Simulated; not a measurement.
**Sb (honeycomb bilayer): band gap by G0W0 on PBEsol**

Aim: the quasiparticle gap of Sb (honeycomb bilayer), starting from PBEsol.

Method: PBEsol, then G0W0 on it, plane waves, PAW.

## (1) The starting structure

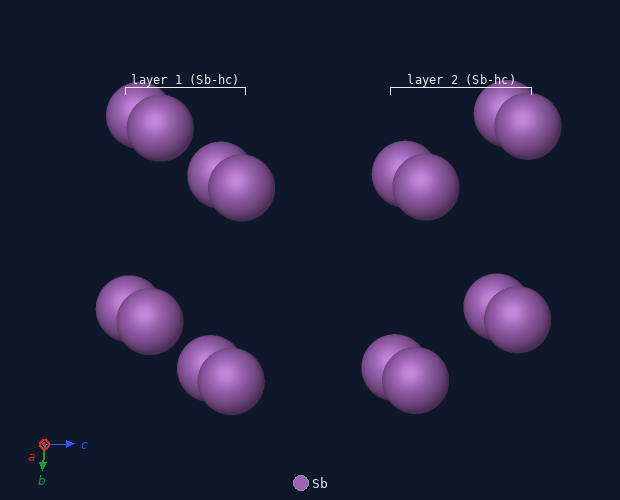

The cell as given, from the side, with the c axis across the page (antimony purple). 2×2×1 cells are drawn.

The cell holds 4 atoms: 4 Sb. Cell: a = 4.120 Å, b = 4.120 Å, c = 40.400 Å, α = 90.0°, β = 90.0°, γ = 120.0°. Regions: layer 1 (Sb-hc), 2 atoms (2 Sb); layer 2 (Sb-hc), 2 atoms (2 Sb). Vacuum lies along c.

The start is a generated structure, not a measured one. At the settings of the band run the largest force is still 0.07 eV/Å. Spin-orbit coupling is left out unless a step names it. The Coulomb interaction is cut off across the vacuum.

The logs state that the PAW files were generated under PBE.

## (2) Relaxation

The structure is relaxed first.

This step: DFT, PBEsol-D3(BJ), plane waves, PAW; PAW set soft_1.

Contents of input.yaml:

```yaml
crystal:
  lattice:
    - [4.12, 0.0, 0.0]
    - [-2.06, 3.5680246636, 0.0]
    - [0.0, 0.0, 40.4]
  atoms:
    - { symbol: Sb, position: [0.3333333333, 0.6666666667, 0.4591584159] }
    - { symbol: Sb, position: [0.6666666667, 0.3333333333, 0.4185643565] }
    - { symbol: Sb, position: [0.6666666667, 0.3333333333, 0.5814356435] }
    - { symbol: Sb, position: [0.3333333333, 0.6666666667, 0.5408415841] }
  periodic: [true, true, false]
kpoints:
  mp_grid: { grid: [6, 6, 1] }
hamiltonian:
  xc: pbesol
  dispersion: d3bj
  pseudopotentials: { kind: paw, paw: { folder: soft_1 }, xc_functional: pbe }
scf:
  occupations: { method: fermi_dirac, width: 0.02 }
relax:
  f_tol: 0.01
  max_steps: 100
  cell: {}
```

The run is started by

```console
> dft run input.yaml --threads 4 --pin off --max-ram 17510MiB --backend cpu --events-out ev --progress --plain --runs-dir out
```

Numbers of over 12 decimals in the logs are rounded to 6 here.

Log:

```text
Engine: dft, aarch64-unknown-linux-gnu
Pseudopotentials: kind: paw
Pseudopotential: Sb, paw, valence charge 15, recommended cutoff 420 eV (normal), soft_1/Sb.paw
Functional definition: PBEsol
  exchange = pbesol_x
  correlation = pbesol_c
Crystal: 4 atoms, lattice volume = 593.891 Å³
Basis set: ecut = 420 eV, 11511 PW (Γ), exchange–correlation on 60×60×576 points (8 copies of the dense FFT grid, shifted against one another)
Bands: 36, of which v1, the nominal top of the filled ones, is band 30 counted from 1 (29 counted from 0)
Symmetry: 12 space group operations
Space group: P-6m2 (ITA 187), of the structure as read, at distance tolerance 8.4e-5 Å
k-points: 7 of 36 (time reversal used)
Non-local potential: Sb, projectors of the file, l = 0: 2, l = 1: 2, l = 2: 2, l = 3: 1
PAW form: soft (Blöchl's): semilocal exchange-correlation on the pseudo side does not see the compensation charge
PAW frozen core: Sb, regenerated for the run's functional, and the local potential with it (the file was generated under x = pbe(κ = 0.804, μ = 0.219515), c = pbe(β = 0.066725))
PAW one-centre angular grid: Sb, 590 points (default); XC on 64 Gauss nodes
Initial density: superposition of atomic densities (neutral atoms: chi_scale 0, normalization atom)
Initial wavefunctions: pseudopotential atomic-orbital guess
Functional: x = pbesol(κ = 0.804, μ = 0.123457), c = pbesol(β = 0.046)
iter 1 solved again at ethr=7.93e-4 eV; its pass at ethr=3.10e-3 eV (dr2=4.76e-1 eV) is discarded
SCF iter   1: F=—  HF=-25632.896491 eV  |F-HF|=—  |Δ(HF+E_count)|=         —  Δρ=8.48e-3  dr2=4.79e-1  ethr=7.93e-4  ⟨swp⟩=2.0  Hψ=1955  notcnv=0
preconditioner: auto → Resta (q_TF=auto, 1.862 Å⁻¹)  ε∞=1.9  [insulator: Δε(μ)=0.246 eV  Ē_g=7.368 eV  σ=0.020 eV  W_gap=1.00  n_scr=64 (ndim 8)  ℏωp=6.8 eV  f_vac=0.729  D(μ)=0.07/eV (n_scr^D=0)  ε∞_Penn≈1.9  vacuum switching on, ρ_ref=3.9e-3 e/Å³]
SCF iter   2: F=—  HF=-25632.809425 eV  |F-HF|=—  |Δ(HF+E_count)|=   8.71e-2  Δρ=4.43e-3  dr2=1.24e-1  ethr=7.93e-4  ⟨swp⟩=2.3  Hψ=326  notcnv=0
preconditioner: auto → LDOS  [insulator: Δε(μ)=0.236 eV  Ē_g=7.328 eV  σ=0.020 eV  W_gap=0.99  n_scr=64 (ndim 8)  ℏωp=6.8 eV  f_vac=0.730  D(μ)=0.09/eV (n_scr^D=2)  ε∞_Penn≈1.9  β→1.0]
SCF iter   3: F=—  HF=-25632.796173 eV  |F-HF|=—  |Δ(HF+E_count)|=   1.33e-2  Δρ=1.12e-3  dr2=6.26e-2  ethr=2.07e-4  ⟨swp⟩=4.9  Hψ=596  notcnv=0
SCF iter   4: F=—  HF=-25632.788570 eV  |F-HF|=—  |Δ(HF+E_count)|=   7.60e-3  Δρ=2.99e-4  dr2=8.93e-4  ethr=1.04e-4  ⟨swp⟩=3.7  Hψ=382  notcnv=0
SCF iter   5: F=—  HF=-25632.788703 eV  |F-HF|=—  |Δ(HF+E_count)|=   1.33e-4  Δρ=1.29e-4  dr2=2.24e-4  ethr=1.49e-6  ⟨swp⟩=3.7  Hψ=637  notcnv=0  defer=1
SCF iter   6: F=—  HF=-25632.788663 eV  |F-HF|=—  |Δ(HF+E_count)|=   4.00e-5  Δρ=2.01e-5  dr2=5.49e-6  ethr=3.73e-7  ⟨swp⟩=3.1  Hψ=538  notcnv=0  defer=1
SCF iter   7: F=—  HF=-25632.788740 eV  |F-HF|=—  |Δ(HF+E_count)|=   7.72e-5  Δρ=5.48e-6  dr2=2.95e-7  ethr=9.15e-9  ⟨swp⟩=3.9  Hψ=540  notcnv=0  defer=1
SCF iter   8: F=-25632.788741 eV  HF=-25632.788741 eV  |F-HF|=4.62e-9  |Δ(HF+E_count)|=   1.99e-7  Δρ=2.01e-6  dr2=2.88e-8  ethr=1.67e-10  ⟨swp⟩=6.9  Hψ=1230  notcnv=0
SCF 1 converged in 8 iterations: F = -25632.788741 eV  dr2 = 2.88e-8
  greatest PAW one-centre occupation: 0.996 electrons in one spin orbital (limit 2), on the Sb atom at site 1 (counted from 0), in its partial waves of l = 2
relax step   1: F+E_penalty+E_count = -25632.78874063 eV  Δ(F+E_penalty+E_count) = +0.000e0 eV  max|allowed force component| = 7.353e-1 eV/Å  Δτ_max = 0.0000 Å  P = -1.939 N/m  Ω = 593.891 Å³  fix = [c, alpha, beta]  reactions: c -0.000 N/m  (8 SCF iters, dr2 threshold 1.00e-7 eV, accepted)
[...]
relax step   2: F+E_penalty+E_count = -25632.89079371 eV  Δ(F+E_penalty+E_count) = -1.021e-1 eV  max|allowed force component| = 5.483e-1 eV/Å  Δτ_max = 0.1948 Å  P = -0.368 N/m  Ω = 583.929 Å³  energy of the carried Pulay correction = +2.265e-4 eV  fix = [c, alpha, beta]  reactions: c -0.000 N/m  (7 SCF iters, dr2 threshold 4.00e-7 eV, accepted)
[...]
relax step   3: F+E_penalty+E_count = -25632.92206233 eV  Δ(F+E_penalty+E_count) = -3.127e-2 eV  max|allowed force component| = 8.065e-2 eV/Å  Δτ_max = 0.0810 Å  P = -1.376 N/m  Ω = 585.674 Å³  energy of the carried Pulay correction = +1.866e-4 eV  fix = [c, alpha, beta]  reactions: c -0.000 N/m  (7 SCF iters, dr2 threshold 4.00e-7 eV, accepted)
[...]
relax step   4: F+E_penalty+E_count = -25632.94829718 eV  Δ(F+E_penalty+E_count) = -2.623e-2 eV  max|allowed force component| = 8.165e-2 eV/Å  Δτ_max = 0.0244 Å  P = -0.393 N/m  Ω = 567.791 Å³  energy of the carried Pulay correction = +6.017e-4 eV  fix = [c, alpha, beta]  reactions: c -0.000 N/m  (7 SCF iters, dr2 threshold 4.00e-7 eV, accepted)
[...]
relax step   5: F+E_penalty+E_count = -25632.95232164 eV  Δ(F+E_penalty+E_count) = -4.024e-3 eV  max|allowed force component| = 2.270e-2 eV/Å  Δτ_max = 0.0339 Å  P = -0.044 N/m  Ω = 563.231 Å³  energy of the carried Pulay correction = +7.096e-4 eV  fix = [c, alpha, beta]  reactions: c -0.000 N/m  (6 SCF iters, dr2 threshold 4.00e-7 eV, accepted)
[...]
relax step   6: F+E_penalty+E_count = -25632.95280963 eV  Δ(F+E_penalty+E_count) = -4.880e-4 eV  max|allowed force component| = 2.473e-3 eV/Å  Δτ_max = 0.0198 Å  P = -0.015 N/m  Ω = 562.697 Å³  energy of the carried Pulay correction = +7.223e-4 eV  fix = [c, alpha, beta]  reactions: c -0.000 N/m  (7 SCF iters, dr2 threshold 3.22e-8 eV, accepted)
[...]
relax step   7: F+E_penalty+E_count = -25632.95208334 eV  Δ(F+E_penalty+E_count) = +7.263e-4 eV  max|allowed force component| = 2.153e-3 eV/Å  Δτ_max = 0.0000 Å  P = -0.017 N/m  Ω = 562.697 Å³  fix = [c, alpha, beta]  reactions: c -0.000 N/m  stress off target by 1.65e-2 N/m on what of the cell is left free  SCF on the basis re-selected at this cell (its energy is not comparable with the rows above)  (7 SCF iters)
basis re-selected at this cell: Δ(F+E_penalty+E_count) = +7.263e-4 eV, ΔP = -0.001 N/m vs the last step (what re-selecting the basis moved, of the pressure what is left beyond the Pulay correction that the steps carried, after the strain that the cell walked since its last selection, with what the two solves' SCF thresholds leave and, on support functions, any second-order correction that the steps lacked; it is no measure of the basis error at this ecutwfc). The dense FFT grid was sized anew with the basis: this SCF ran on 27×27×288 points, the steps before it on 30×30×288, so part of this shift can come from that change (see relax.cell in the input reference). [rest of the remark cut]
SCF converged after 7 iterations
Free energy (F): -25632.952083 eV
Harris-Foulkes:  -25632.952083 eV  (|F-HF|=1.09e-10)
Internal energy: -25632.952083 eV  (E = F + TS)
E sigma→0 (E₀):  -25632.952083 eV
Fermi energy:    -4.315358 eV
--- Per-component energies (eV) ---
  E_band       = -1518.213635
  E_kinetic    = 652.879031
  E_local      = -165688.426659  (includes V_loc(G=0)·N_el)
  E_nonlocal   = 1565.995646
  E_hartree    = 81871.290766
  E_xc         = -391.781328
  E_vxc        = -361.577691  (∫ρ·V_xc dr)
  E_paw        = -17871.073450  (= ΣΔE_a)
  E_vpaw       = -1429.666123  (= ΣTr[D̂ρ^β])
  E_aug_tail   = 0.000523  (compensation charges beyond the density's cutoff)
  E_ewald      = 74227.924599
  E_disp       = -1.088632  (pairwise vdW)
  E_core_change = 1.327420  (= ΣΔE_core)
  E_smearing   = -0.000000  (= −TS)
  E_closure    = 0.000000  (closes the sum)
  Σ components = -25632.952083   (vs F -25632.952083, Δ=0.00e0)
--- Forces (eV/Å), atoms counted from 1 ---
  atom   1  Sb     0.00000000    -0.00000000    -0.00215320
  atom   2  Sb    -0.00000000     0.00000000     0.00066514
  atom   3  Sb    -0.00000000     0.00000000    -0.00066514
  atom   4  Sb     0.00000000    -0.00000000     0.00215320
  max |Σ_I F_I| component: 1.85e-17 eV/Å
--- 2D stress c σ (N/m, compression-positive) ---
       -0.016510      -0.000000       0.000000
       -0.000000      -0.016510      -0.000000
        0.000000       0.000000       0.000000
  P = ½ c Tr σ = -0.0165 N/m
--- Relaxed structure (6 steps of the walk, 6 accepted, 1 SCFs on fresh bases) ---
  F+E_penalty+E_count = -25632.95208334 eV   max|allowed force component| = 2.153e-3 eV/Å   (the final SCF, on the basis selected at the relaxed cell)
  cell:  # Å, volume = 562.6973 Å³
    - [4.010342, 0, 0.0]
    - [-2.005171, 3.473058, 0.0]
    - [0.0, 0.0, 40.4]
  atoms:
    - { symbol: Sb, position: [0.333333, 0.666667, 0.452516] }
    - { symbol: Sb, position: [0.666667, 0.333333, 0.411841] }
    - { symbol: Sb, position: [0.666667, 0.333333, 0.588159] }
    - { symbol: Sb, position: [0.333333, 0.666667, 0.547484] }
```

Run time: 16 s. Hardware: 4 threads of Arm Neoverse V2, shared host; peak memory 0.86 GiB; 62 s of CPU time.

Step by step:

| step | energy less that of the first step (eV) | largest force component (eV/Å) | volume (Å³) |
| --- | --- | --- | --- |
| 1 | 0.0000 | 0.7353 | 593.89 |
| 2 | -0.1021 | 0.5483 | 583.93 |
| 3 | -0.1333 | 0.0806 | 585.67 |
| 4 | -0.1596 | 0.0816 | 567.79 |
| 5 | -0.1636 | 0.0227 | 563.23 |
| 6 | -0.1641 | 0.0025 | 562.70 |
| 7* | -0.1633 | 0.0022 | 562.70 |

Relaxation steps marked * repeat the geometry before them on a plane-wave basis chosen anew for their cell, so energy and pressure can jump there.

Forces are held to the 12 operations that the run works with; a distortion that breaks them can't arise in this run.

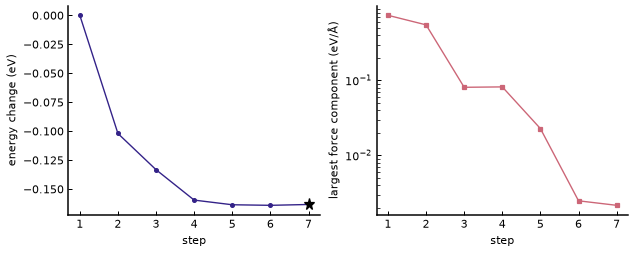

Energy and largest force along the relaxation. Stars mark steps on a basis chosen anew.

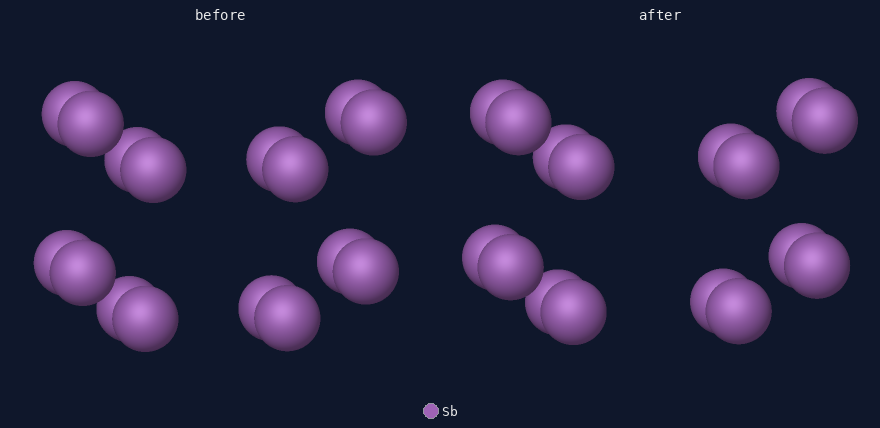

Before and after, at one scale.

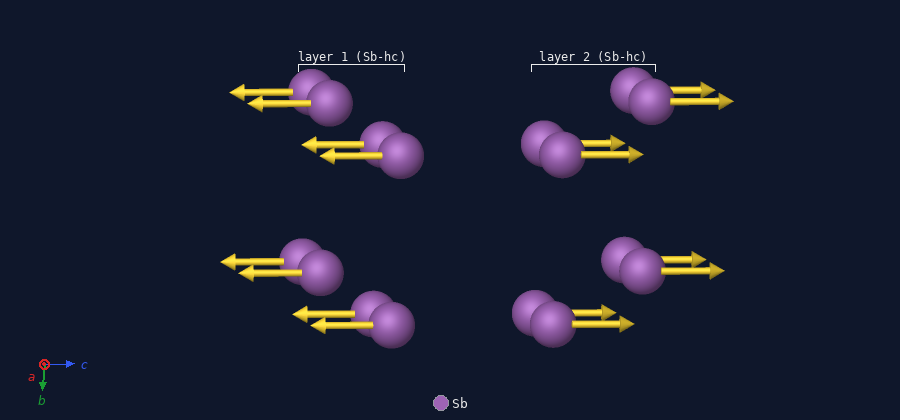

Displacements in the relaxation, exaggerated, measured against the changing cell; the longest in the cell stands for 0.27 Å. 2×2×1 cells are drawn.

| cell as run | before | after | change |
| --- | --- | --- | --- |
| a (Å) | 4.120 | 4.010 | -2.7 % |
| b (Å) | 4.120 | 4.010 | -2.7 % |

The atoms that moved most (Å, along periodic axes as changes of fractional coordinates times the final cell, across vacuum about the mean position):

| atom | dx | dy | dz | length |
| --- | --- | --- | --- | --- |
| Sb2 | 0.000 | 0.000 | -0.272 | 0.272 |
| Sb3 | 0.000 | 0.000 | 0.272 | 0.272 |
| Sb4 | 0.000 | 0.000 | 0.268 | 0.268 |
| Sb1 | 0.000 | 0.000 | -0.268 | 0.268 |

## (3) The PBEsol band structure

Levels along a band path and on the mesh show where this functional puts the band edges.

This step: DFT, PBEsol, plane waves, PAW; PAW set soft_1.

The cell differs from the one that the last finished run ended in (c 40.400 → 37.400 Å).

Contents of input.yaml:

```yaml
crystal:
  lattice:
    - [4.0103421423, 0.0, 0.0]
    - [-2.0051710711, 3.4730581731, 0.0]
    - [0.0, 0.0, 37.4]
  atoms:
    - { symbol: Sb, position: [0.3333333333, 0.6666666667, 0.4487071665] }
    - { symbol: Sb, position: [0.6666666667, 0.3333333333, 0.4047697972] }
    - { symbol: Sb, position: [0.6666666667, 0.3333333333, 0.5952302028] }
    - { symbol: Sb, position: [0.3333333333, 0.6666666667, 0.5512928335] }
  periodic: [true, true, false]
kpoints:
  mp_grid: { grid: [6, 6, 1] }
  band_path:
    path:
      - [0, 0, 0]
      - [0.5, 0, 0]
      - [0.3333333333333, 0.3333333333333, 0]
      - [0, 0, 0]
    npoints: 10
hamiltonian:
  xc: pbesol
  pseudopotentials: { kind: paw, paw: { folder: soft_1 }, xc_functional: pbe }
scf:
  occupations: { method: fermi_dirac, width: 0.02 }
  n_extra_bands: 5
output:
  eigenvalues: true
  forces: true
  stress: true
  write_density: true
  write_potential: true
  elf: true
  volumetric_format: npy
```

Log:

```text
[...]
Crystal: 4 atoms, lattice volume = 520.913 Å³
Basis set: ecut = 420 eV, 10229 PW (Γ), exchange–correlation on 54×54×500 points (8 copies of the dense FFT grid, shifted against one another)
Bands: 35, of which v1, the nominal top of the filled ones, is band 30 counted from 1 (29 counted from 0)
Symmetry: 12 space group operations
[...]
k-points: 7 of 36 (time reversal used)
[...]
SCF iter   8: F=-25631.863470 eV  HF=-25631.863470 eV  |F-HF|=1.19e-8  |Δ(HF+E_count)|=   1.12e-6  Δρ=9.13e-7  dr2=7.39e-9  ethr=1.67e-10  ⟨swp⟩=18.3  Hψ=2470  notcnv=0
SCF 1 converged in 8 iterations: F = -25631.863470 eV  dr2 = 7.39e-9
[...]
NSCF: frozen V_eff on 31 k-points
SCF converged after 8 iterations
Free energy (F): -25631.863470 eV
[...]
Internal energy: -25631.863470 eV  (E = F + TS)
E sigma→0 (E₀):  -25631.863470 eV
Fermi energy:    -4.315382 eV
[...]
--- Forces (eV/Å), atoms counted from 1 ---
  atom   1  Sb     0.00000000    -0.00000000    -0.06686307
  atom   2  Sb    -0.00000000     0.00000000    -0.07185609
  atom   3  Sb     0.00000000     0.00000000     0.07185609
  atom   4  Sb     0.00000000    -0.00000000     0.06686307
  max |Σ_I F_I| component: 9.25e-17 eV/Å
--- 2D stress c σ (N/m, compression-positive) ---
        1.242897      -0.000000       0.000000
        0.000000       1.242897       0.000000
        0.000000       0.000000       0.000000
  P = ½ c Tr σ = 1.2429 N/m
--- Band table (eV; the first three rows and the last of 7) ---
  k-point 0: bands = [... 26 lower, -4.7325, -4.7325, -4.6582, -4.6582, -3.0935, -2.6086, -1.9601, -1.9601, ... 1 higher]
  k-point 1: bands = [... 26 lower, -6.0811, -5.3448, -5.2711, -4.8381, -3.1264, -2.8016, -1.4910, -1.4347, ... 1 higher]
  k-point 2: bands = [... 26 lower, -6.1974, -6.1414, -6.0683, -5.3929, -3.9510, -3.2320, -2.0862, -1.3666, ... 1 higher]
  k-point 6: bands = [... 26 lower, -7.3253, -6.8899, -6.6992, -6.3364, -3.8609, -3.2821, -1.7860, -1.7309, ... 1 higher]
```

Elapsed: 7.5 s, on 4 threads; peak memory 0.93 GiB; 29 s of CPU time.

The column dr2 measures how far the density is from self-consistency, as an energy; F and HF (Harris–Foulkes) agree once it is small.

This step gave:

| Quantity | Value |
| --- | --- |
| filled bands | 30 |
| gap | 0.7071 eV |
| valence top at | Γ |
| conduction bottom at | k = (0.000, 0.333, 0.000) |
| least direct gap | 1.236 eV |
| cell height | 37.40 Å |
| thickness between outer atoms | 7.123 Å |
| ionisation potential (top face) | 4.658 eV |
| electron affinity (top face) | 3.951 eV |

Over mesh and path the gap is 0.707 eV, from k = Γ to k = (0.000, 0.333, 0.000). The least direct gap found is 1.236 eV, at k = (0.250, 0.000, 0.000).

The electronic bands at the labelled points (eV, zero at the top of the highest nominally filled band):

| point | band 27 | band 28 | band 29 | band 30 | band 31 | band 32 | band 33 | band 34 |
| --- | --- | --- | --- | --- | --- | --- | --- | --- |
| Γ | -0.07 | -0.07 | 0.00 | 0.00 | 1.56 | 2.05 | 2.70 | 2.70 |
| M | -2.18 | -1.79 | -1.71 | -1.52 | 1.23 | 1.60 | 1.69 | 2.80 |
| K | -2.67 | -2.23 | -2.04 | -1.68 | 0.80 | 1.38 | 2.87 | 2.93 |
| Γ | -0.07 | -0.07 | 0.00 | 0.00 | 1.56 | 2.05 | 2.70 | 2.70 |

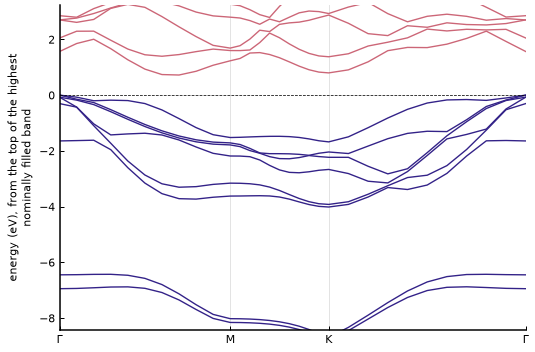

Electronic bands along the path; lines of filled and empty bands in two colours.

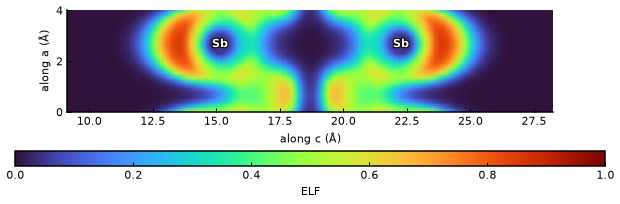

ELF in the ca plane at fractional y = 0.333, with atoms of Sb within 0.2 Å of it. It is the smooth field of the valence electrons, not physical close to the nuclei. The far vacuum is left out of the map.

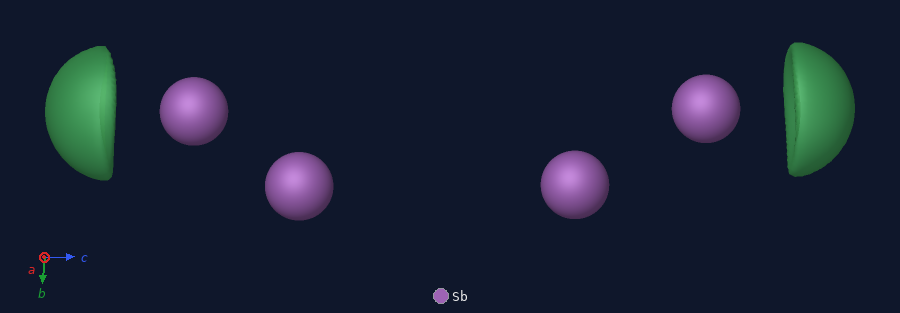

Surface of ELF = 0.77.

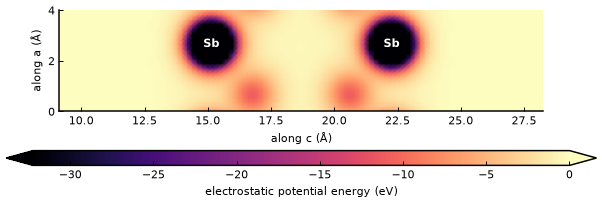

Electrostatic potential energy in the ca plane at fractional y = 0.333, with atoms of Sb within 0.2 Å of it. With pseudopotentials it is smooth inside the atoms' cores, unlike the true potential. The far vacuum is left out of the map.

(Continued in part 2 of 2.)

[Paths, hosts, dates, memory and timing lines, banners, echoed tables and standing remarks are left out of the program output.]

[Logs are printed without paths, hosts, clocks, repeated set-up lines and the standing remarks that a program may print on its own settings, such as how far it seeks lower states.]

[Runs of the session that timed out or met a known fault of the program may be left out.]

[Cells called generated may have been cut or substituted from an entry of the Crystallography Open Database or the Materials Project.]

[Hosts, paths, dates, database ids (printed as entryN), source tags and the programs' standing remarks are cut or masked in the printed files.]
